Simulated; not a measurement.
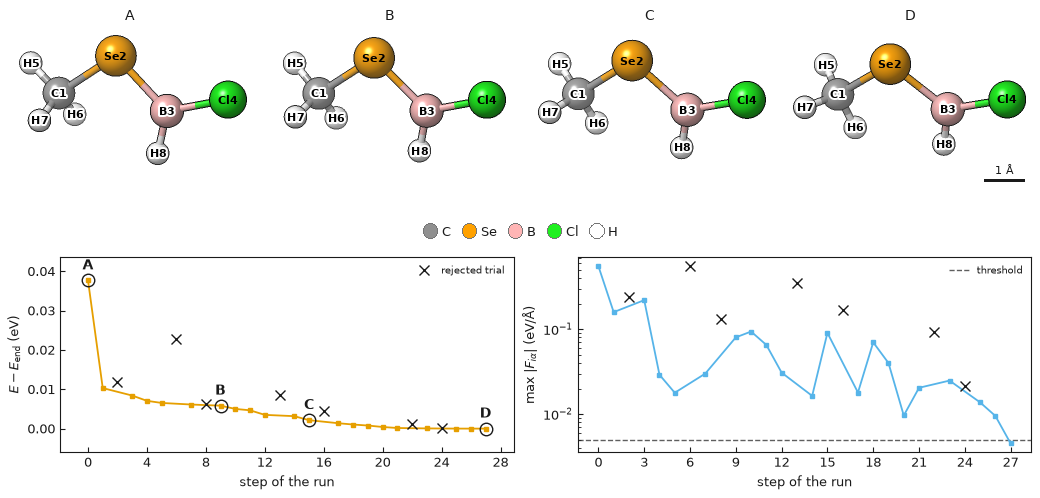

Frames of a relaxation of CH4BClSe, marked on the history of the run. Style: ball-and-stick. Shown at a tilt.

The start comes from PBE-D4/def2-SVP.

These are results of RKS PBE0-D4/def2-TZVP, not measurements. Set-up: force threshold 0.005 eV/Å; at most 150 steps.

**What happens along the run?**

The atom that moves furthest after the best rigid fit is H6 (0.54 Å). By element the largest moves are H 0.54 Å, Se 0.42 Å, B 0.10 Å, C 0.09 Å, Cl 0.04 Å. Among the contacts that change: C1–Se2 1.974 → 1.951 Å, B3–H8 1.212 → 1.191 Å, C1–H5 1.105 → 1.088 Å, C1–H6 1.104 → 1.088 Å. Among other motions, groups turn about C1–Se2 by about 45°. After 20 accepted moves (27 points after the start) the energy has fallen by 0.038 eV. Largest force component: 0.55 eV/Å at the start, 0.0045 eV/Å at the end. The line search rejected the trial steps at points 2, 6, 8, 13, 16, 22, 24 of the run, counted from 0. From step 0 to 9: H6 moves most (0.16 Å), energy −0.032 eV. From step 9 to 15: H6 moves most (0.20 Å), energy −0.004 eV. From step 15 to 27: H atoms move most (0.19 Å), energy −0.002 eV.

Run time: the PBE0-D4/def2-TZVP relaxation behind this (8 atoms in its input) needed 76 s of wall time on 4 threads of Arm Neoverse V1. Launch command: `dft run in.yaml --threads 4 --pin off --events-out ev --progress --plain --max-ram 10444MiB`. The host was shared, so the time is rough. The program was a development build.
